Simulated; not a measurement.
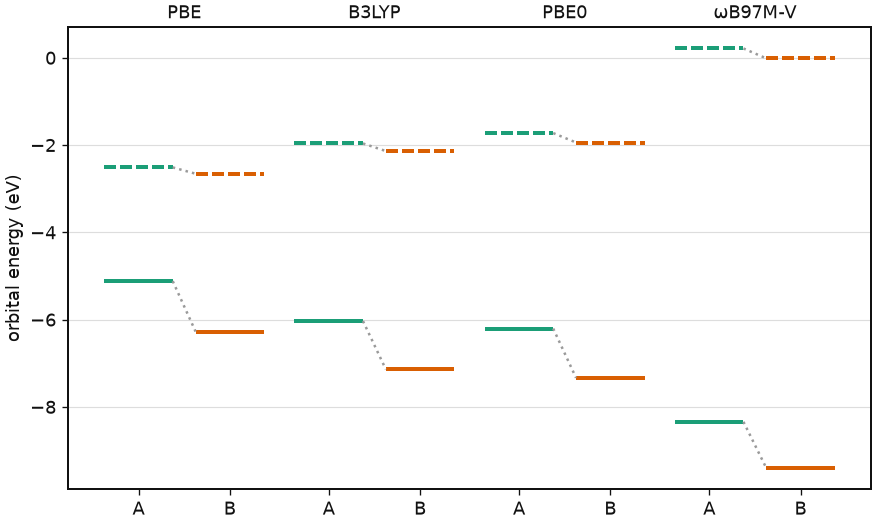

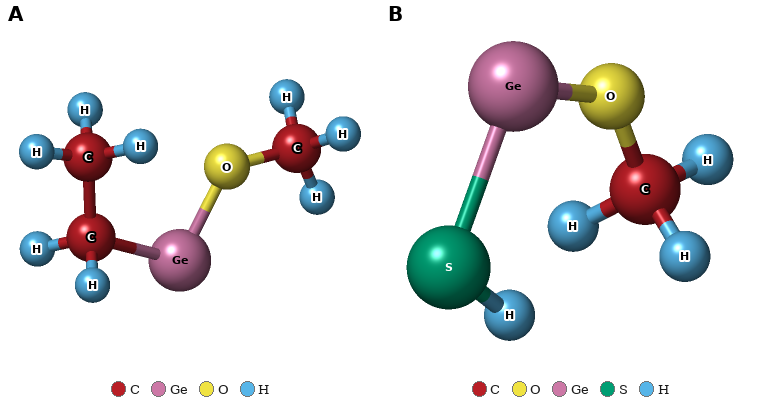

One change: A, C₃H₈GeO (SMILES C[CH2][Ge][O]C), becomes B, CH₄GeOS (SMILES C[O][Ge][SH]). C₂H₅ on Ge is replaced by SH. HOMO (solid) and LUMO (dashed) computed in def2-TZVPP at PBE0-D4/def2-TZVP geometries, both minima by their frequencies, gas phase. Empty levels above zero depend strongly on the basis.

> What does the change do to HOMO and LUMO?

PBE: the HOMO falls by 1.16 eV, the LUMO falls by 0.14 eV, and the separation goes from 2.61 to 3.62 eV. B3LYP: the HOMO falls by 1.11 eV, the LUMO falls by 0.17 eV, and the separation goes from 4.07 to 5.00 eV. PBE0: the HOMO falls by 1.13 eV, the LUMO falls by 0.22 eV, and the separation goes from 4.48 to 5.39 eV. ωB97M-V: the HOMO falls by 1.06 eV, the LUMO falls by 0.23 eV, and the separation goes from 8.55 to 9.39 eV.

> Do the functionals agree on the effect?

They agree on the direction for both levels; the HOMO shift lies between −1.16 and −1.06 eV and the LUMO shift between −0.23 and −0.14 eV, while the separations themselves differ by up to 5.9 eV between functionals.

Note: one conformer of each flexible molecule.
